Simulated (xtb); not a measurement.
Geometry relaxation, with input and output: BH$_{3}$ (charge −1)

- system: BH$_{3}$, charge −1, multiplicity 2
- method: GFN2-xTB (xtb 6.7.1)

The geometry comes from this level: GFN2-xTB.

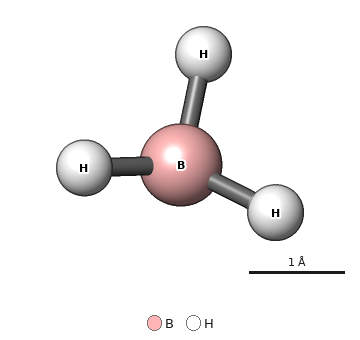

The starting structure (ball-and-stick view, seen at a tilt). Bond lengths as drawn: B–H 1.25 Å.

## The input (geom.xyz)
```
4
BH3
B      0.15043000    -0.03733000    -0.23380000
H      0.91708000     0.45256000     0.62849000
H     -0.27923000    -1.16108000     0.11839000
H     -0.78827000     0.74586000    -0.51308000
```

Machine: 1 thread of Intel Xeon @ 2.50GHz (Skylake/Cascade Lake), 189 GiB of memory available, shared host.

Launched with:
```bash
xtb geom.xyz --chrg -1 -u 1 -o vtight -P 1 > run.log 2> xtb.err
```

## Output
```
* xtb version 6.7.1
   ID    Z sym.   atoms
    1    5 B      1
    2    1 H      2-4

           -------------------------------------------------
          |                Calculation Setup                |
           -------------------------------------------------

          program call               : xtb geom.xyz --chrg -1 -u 1 -o vtight -P 1
          coordinate file            : geom.xyz
          omp threads                :                     1

           -------------------------------------------------
          |                 G F N 2 - x T B                 |
           -------------------------------------------------

      * Hamiltonian:
        H0-scaling (s, p, d)           1.850000    2.230000    2.230000
        zeta-weighting                 0.500000
      * Dispersion:
        s8                             2.700000
        a1                             0.520000
        a2                             5.000000
        s9                             5.000000
      * Repulsion:
        kExp                           1.500000    1.000000
        rExp                           1.000000
      * Coulomb:
        alpha                          2.000000
        third order                    shell-resolved
        anisotropic                    true
        a3                             3.000000
        a5                             4.000000
        cn-shift                       1.200000
        cn-exp                         4.000000
        max-rad                        5.000000

          ...................................................
          :                      SETUP                      :
          :.................................................:
          :  # basis functions                   7          :
          :  # atomic orbitals                   7          :
          :  # shells                            5          :
          :  # electrons                         7          :
          :  max. iterations                   250          :
          :  Hamiltonian                  GFN2-xTB          :
          :  restarted?                      false          :
          :  GBSA solvation                  false          :
          :  PC potential                    false          :
          :  electronic temp.          300.0000000     K    :
          :  accuracy                    1.0000000          :
          :  -> integral cutoff          0.2500000E+02      :
          :  -> integral neglect         0.1000000E-07      :
          :  -> SCF convergence          0.1000000E-05 Eh   :
          :  -> wf. convergence          0.1000000E-03 e    :
          :  Broyden damping             0.4000000          :
          :  net charge                         -1          :
          :  unpaired electrons                  1          :
          ...................................................

 iter      E             dE          RMSdq      gap      omega  full diag
   1     -2.6589840 -0.265898E+01  0.119E+01   10.65       0.0  T
   2     -2.8217583 -0.162774E+00  0.676E+00   11.21       1.0  T
   3     -2.8382925 -0.165342E-01  0.357E+00   11.37       1.0  T
   4     -2.8402486 -0.195614E-02  0.372E-01   11.30       1.0  T
   5     -2.8402532 -0.459012E-05  0.153E-01   11.30       1.0  T
   6     -2.8402555 -0.229030E-05  0.262E-02   11.30       1.9  T
   7     -2.8402560 -0.458539E-06  0.107E-02   11.30       4.7  T
   8     -2.8402560 -0.188917E-09  0.109E-02   11.30       4.6  T
   9     -2.8402563 -0.339341E-06  0.230E-04   11.30     217.3  T
  10     -2.8402563 -0.137270E-09  0.865E-06   11.30    5781.2  T

   *** convergence criteria satisfied after 10 iterations ***

         #    Occupation            Energy/Eh            Energy/eV
      -------------------------------------------------------------
         1        2.0000           -0.1936358              -5.2691
         2        2.0000           -0.1265744              -3.4443
         3        2.0000           -0.1265155              -3.4427
         4        1.0000            0.0725109               1.9731 (HOMO)
         5                          0.4878188              13.2742 (LUMO)
         6                          0.4884056              13.2902
         7                          0.5681133              15.4592
      -------------------------------------------------------------
                  HL-Gap            0.4153078 Eh           11.3011 eV
             Fermi-level            0.1265813 Eh            3.4445 eV

 SCC (total)                   0 d,  0 h,  0 min,  0.002 sec
 SCC setup                      ...        0 min,  0.000 sec (  4.863%)
 Dispersion                     ...        0 min,  0.000 sec (  1.464%)
 classical contributions        ...        0 min,  0.000 sec (  0.794%)
 integral evaluation            ...        0 min,  0.000 sec (  6.043%)
 iterations                     ...        0 min,  0.001 sec ( 66.219%)
 molecular gradient             ...        0 min,  0.000 sec ( 12.159%)
 printout                       ...        0 min,  0.000 sec (  7.872%)

         :::::::::::::::::::::::::::::::::::::::::::::::::::::
         ::                     SUMMARY                     ::
         :::::::::::::::::::::::::::::::::::::::::::::::::::::
         :: total energy              -2.822675957860 Eh    ::
         :: gradient norm              0.000146479846 Eh/a0 ::
         :: HOMO-LUMO gap             11.301100559478 eV    ::
         ::.................................................::
         :: SCC energy                -2.840256292570 Eh    ::
         :: -> isotropic ES            0.181200632308 Eh    ::
         :: -> anisotropic ES          0.009393586147 Eh    ::
         :: -> anisotropic XC          0.002535643989 Eh    ::
         :: -> dispersion             -0.002950977230 Eh    ::
         :: repulsion energy           0.017580334709 Eh    ::
         :: add. restraining           0.000000000000 Eh    ::
         :: total charge              -1.000000000000 e     ::
         :::::::::::::::::::::::::::::::::::::::::::::::::::::

      -----------------------------------------------------------
     |                   =====================                   |
     |                        A N C O P T                        |
     |                   =====================                   |
     |               Approximate Normal Coordinate               |
     |                Rational Function Optimizer                |
      -----------------------------------------------------------
      -----------------------------------------------------------
     |                   =====================                   |
     |                        A N C O P T                        |
     |                   =====================                   |
     |               Approximate Normal Coordinate               |
     |                Rational Function Optimizer                |
      -----------------------------------------------------------

          ...................................................
          :                      SETUP                      :
          :.................................................:
          :   optimization level         verytight          :
          :   max. optcycles                   200          :
          :   ANC micro-cycles                  20          :
          :   degrees of freedom                 6          :
          :.................................................:
          :   RF solver                   davidson          :
          :   write xtbopt.log                true          :
          :   linear?                        false          :
          :   energy convergence         0.1000000E-06 Eh   :
          :   grad. convergence          0.2000000E-03 Eh/α :
          :   maxmium RF displ.          1.0000000          :
          :   Hlow (freq-cutoff)         0.1000000E-01      :
          :   Hmax (freq-cutoff)         5.0000000          :
          :   S6 in model hess.         20.0000000          :
          ...................................................

generating ANC from exact Hessian ...
Using Lindh-Hessian (1995)
 Shifting diagonal of input Hessian by    0.0000000000000000
 Lowest  eigenvalues of input Hessian
    0.000000    0.000000    0.000000    0.000000    0.000000    0.000000
    0.023475    0.032988    0.033042    0.319858    0.604483    0.605291
 Highest eigenvalues
    0.023475    0.032988    0.033042    0.319858    0.604483    0.605291

........................................................................
.............................. CYCLE    1 ..............................
........................................................................

 iter      E             dE          RMSdq      gap      omega  full diag
   1     -2.8402563 -0.284026E+01  0.133E-06   11.30       0.0  T
   2     -2.8402563 -0.444089E-14  0.112E-07   11.30  100000.0  T
   3     -2.8402563 -0.444089E-15  0.494E-08   11.30  100000.0  T
     SCC iter.                  ...        0 min,  0.001 sec
     gradient                   ...        0 min,  0.000 sec
 * total energy  :    -2.8226760 Eh     change       -0.1540990E-12 Eh
   gradient norm :     0.0001465 Eh/α   predicted     0.0000000E+00 (-100.00%)
   displ. norm   :     0.0037413 α      lambda       -0.2126382E-06
   maximum displ.:     0.0031206 α      in ANC's #2, #1, #3, ...

   *** GEOMETRY OPTIMIZATION CONVERGED AFTER 1 ITERATIONS ***

------------------------------------------------------------------------
 total energy gain   :        -0.0000000 Eh       -0.0000 kcal/mol
 total RMSD          :         0.0000000 a0        0.0000 Å
 total power (kW/mol):        -0.0000000 (step)   -0.0000 (real)
------------------------------------------------------------------------

 ANCopt (total)                0 d,  0 h,  0 min,  0.002 sec
 optimizer setup                ...        0 min,  0.000 sec (  4.830%)
 model hessian                  ...        0 min,  0.000 sec (  4.192%)
 ANC generation                 ...        0 min,  0.000 sec (  4.806%)
 coordinate transformation      ...        0 min,  0.000 sec (  0.783%)
 single point calculation       ...        0 min,  0.001 sec ( 71.545%)
 optimization log               ...        0 min,  0.000 sec (  4.474%)
 hessian update                 ...        0 min,  0.000 sec (  0.032%)
 rational function              ...        0 min,  0.000 sec (  4.975%)

================
 final structure:
================
4
 xtb: 6.7.1
B            0.15043000000000       -0.03733000000000       -0.23380000000000
H            0.91708000000000        0.45256000000000        0.62849000000000
H           -0.27923000000000       -1.16108000000000        0.11839000000000
H           -0.78827000000000        0.74586000000000       -0.51308000000000

 Bond Distances (Angstroems)
 ---------------------------
B1-H2=1.2535         B1-H3=1.2536         B1-H4=1.2540         H2-B1=1.2535         H3-B1=1.2536         H4-B1=1.2540
 B  H  Rav=1.2537 sigma=0.0002  Rmin=1.2535  Rmax=1.2540     3

 selected bond angles (degree)
 --------------------
H3-B1-H2=111.51                H4-B1-H2=111.53                H4-B1-H3=111.46

 selected dihedral angles (degree)
 ---------------------------------

           -------------------------------------------------
          |                Final Singlepoint                |
           -------------------------------------------------

          ...................................................
          :                      SETUP                      :
          :.................................................:
          :  # basis functions                   7          :
          :  # atomic orbitals                   7          :
          :  # shells                            5          :
          :  # electrons                         7          :
          :  max. iterations                   250          :
          :  Hamiltonian                  GFN2-xTB          :
          :  restarted?                      false          :
          :  GBSA solvation                  false          :
          :  PC potential                    false          :
          :  electronic temp.          300.0000000     K    :
          :  accuracy                    1.0000000          :
          :  -> integral cutoff          0.2500000E+02      :
          :  -> integral neglect         0.1000000E-07      :
          :  -> SCF convergence          0.1000000E-05 Eh   :
          :  -> wf. convergence          0.1000000E-03 e    :
          :  Broyden damping             0.4000000          :
          :  net charge                         -1          :
          :  unpaired electrons                  1          :
          ...................................................

 iter      E             dE          RMSdq      gap      omega  full diag
   1     -2.8402563 -0.284026E+01  0.385E-09   11.30       0.0  T
   2     -2.8402563  0.133227E-14  0.208E-09   11.30  100000.0  T
   3     -2.8402563 -0.444089E-15  0.211E-10   11.30  100000.0  T

   *** convergence criteria satisfied after 3 iterations ***

         #    Occupation            Energy/Eh            Energy/eV
      -------------------------------------------------------------
         1        2.0000           -0.1936359              -5.2691
         2        2.0000           -0.1265745              -3.4443
         3        2.0000           -0.1265156              -3.4427
         4        1.0000            0.0725108               1.9731 (HOMO)
         5                          0.4878186              13.2742 (LUMO)
         6                          0.4884054              13.2902
         7                          0.5681132              15.4591
      -------------------------------------------------------------
                  HL-Gap            0.4153078 Eh           11.3011 eV
             Fermi-level            0.1265811 Eh            3.4444 eV

 SCC (total)                   0 d,  0 h,  0 min,  0.001 sec
 SCC setup                      ...        0 min,  0.000 sec (  9.900%)
 Dispersion                     ...        0 min,  0.000 sec (  2.152%)
 classical contributions        ...        0 min,  0.000 sec (  0.929%)
 integral evaluation            ...        0 min,  0.000 sec ( 16.208%)
 iterations                     ...        0 min,  0.000 sec ( 37.645%)
 molecular gradient             ...        0 min,  0.000 sec ( 24.895%)
 printout                       ...        0 min,  0.000 sec (  6.886%)

         :::::::::::::::::::::::::::::::::::::::::::::::::::::
         ::                     SUMMARY                     ::
         :::::::::::::::::::::::::::::::::::::::::::::::::::::
         :: total energy              -2.822675957861 Eh    ::
         :: gradient norm              0.000146499046 Eh/a0 ::
         :: HOMO-LUMO gap             11.301101617719 eV    ::
         ::.................................................::
         :: SCC energy                -2.840256292570 Eh    ::
         :: -> isotropic ES            0.181200659727 Eh    ::
         :: -> anisotropic ES          0.009393585904 Eh    ::
         :: -> anisotropic XC          0.002535645247 Eh    ::
         :: -> dispersion             -0.002950971529 Eh    ::
         :: repulsion energy           0.017580334709 Eh    ::
         :: add. restraining           0.000000000000 Eh    ::
         :: total charge              -1.000000000000 e     ::
         :::::::::::::::::::::::::::::::::::::::::::::::::::::

           -------------------------------------------------
          |                Property Printout                |
           -------------------------------------------------

    * Orbital Energies and Occupations

         #    Occupation            Energy/Eh            Energy/eV
      -------------------------------------------------------------
         1        2.0000           -0.1936359              -5.2691
         2        2.0000           -0.1265745              -3.4443
         3        2.0000           -0.1265156              -3.4427
         4        1.0000            0.0725108               1.9731 (HOMO)
         5                          0.4878186              13.2742 (LUMO)
         6                          0.4884054              13.2902
         7                          0.5681132              15.4591
      -------------------------------------------------------------
                  HL-Gap            0.4153078 Eh           11.3011 eV
             Fermi-level            0.1265811 Eh            3.4444 eV

     #   Z          covCN         q      C6AA      α(0)
     1   5 B        2.664     0.101    20.074     7.540
     2   1 H        0.888    -0.367    38.533     9.715
     3   1 H        0.888    -0.367    38.558     9.719
     4   1 H        0.888    -0.367    38.630     9.728

 Mol. C6AA /au·bohr⁶  :        533.910792
 Mol. C8AA /au·bohr⁸  :       8654.510562
 Mol. α(0) /au        :         36.701197

Wiberg/Mayer (AO) data.
largest (>0.10) Wiberg bond orders for each atom

 ---------------------------------------------------------------------------
     #   Z sym  total        # sym  WBO       # sym  WBO       # sym  WBO
 ---------------------------------------------------------------------------
     1   5 B    2.578 --     2 H    0.859     3 H    0.859     4 H    0.859
     2   1 H    0.865 --     1 B    0.859
     3   1 H    0.865 --     1 B    0.859
     4   1 H    0.865 --     1 B    0.859
 ---------------------------------------------------------------------------

Topologies differ in total number of bonds
Writing topology from bond orders to xtbtopo.mol

molecular dipole:
                 x           y           z       tot (Debye)
 q only:        0.134      -0.033      -0.206
   full:       -0.049       0.012       0.078       0.235
molecular quadrupole (traceless):
                xx          xy          yy          xz          yz          zz
 q only:       -0.198      -0.300      -1.328      -1.882       0.469       1.526
  q+dip:       -0.135      -0.205      -0.912      -1.291       0.322       1.047
   full:       -0.144      -0.218      -0.967      -1.370       0.341       1.111

           -------------------------------------------------
          |                Geometry Summary                 |
           -------------------------------------------------

      molecular mass/u    :       13.8348503
   center of mass at/Å    :        0.1065923      -0.0264505      -0.1656658
  moments of inertia/u·Å² :        0.2494471E+01   0.2496347E+01   0.4329750E+01
rotational constants/cm⁻¹ :        0.6758000E+01   0.6752921E+01   0.3893442E+01

optimized geometry written to: xtbopt.xyz

           -------------------------------------------------
          | TOTAL ENERGY               -2.822675957861 Eh   |
          | GRADIENT NORM               0.000146499046 Eh/α |
          | HOMO-LUMO GAP              11.301101617719 eV   |
           -------------------------------------------------

------------------------------------------------------------------------
------------------------------------------------------------------------
 total:
 *  cpu-time:     0 d,  0 h,  0 min,  0.018 sec
 * ratio c/w:     0.950 speedup
 SCF:
 *  cpu-time:     0 d,  0 h,  0 min,  0.002 sec
 * ratio c/w:     0.998 speedup
 ANC optimizer:
 *  cpu-time:     0 d,  0 h,  0 min,  0.003 sec
 * ratio c/w:     0.912 speedup
```

## File xtbopt.xyz
```
4
 energy: -2.822675957861 gnorm: 0.000146499046 xtb: 6.7.1
B            0.15043000000000       -0.03733000000000       -0.23380000000000
H            0.91708000000000        0.45256000000000        0.62849000000000
H           -0.27923000000000       -1.16108000000000        0.11839000000000
H           -0.78827000000000        0.74586000000000       -0.51308000000000
```

## Standard error
```
normal termination of xtb
```

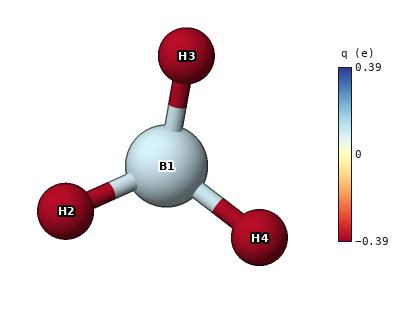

Mulliken charges, as the colour of each atom (ball-and-stick view, seen on its broad side; atoms are numbered from 1 in the order of the input). By element: B +0.10 and H −0.37 e.

## Summary

| quantity | value |
| --- | --- |
| outcome | converged |
| electrons treated | 7 |
| total energy | −2.822676 hartree |
| dispersion energy | −0.002951 hartree |
| basis functions | 7 |
| peak memory | 0.072 GiB |

The record of the run, not the program, notes: no spin polarisation: high-spin states lie too high.
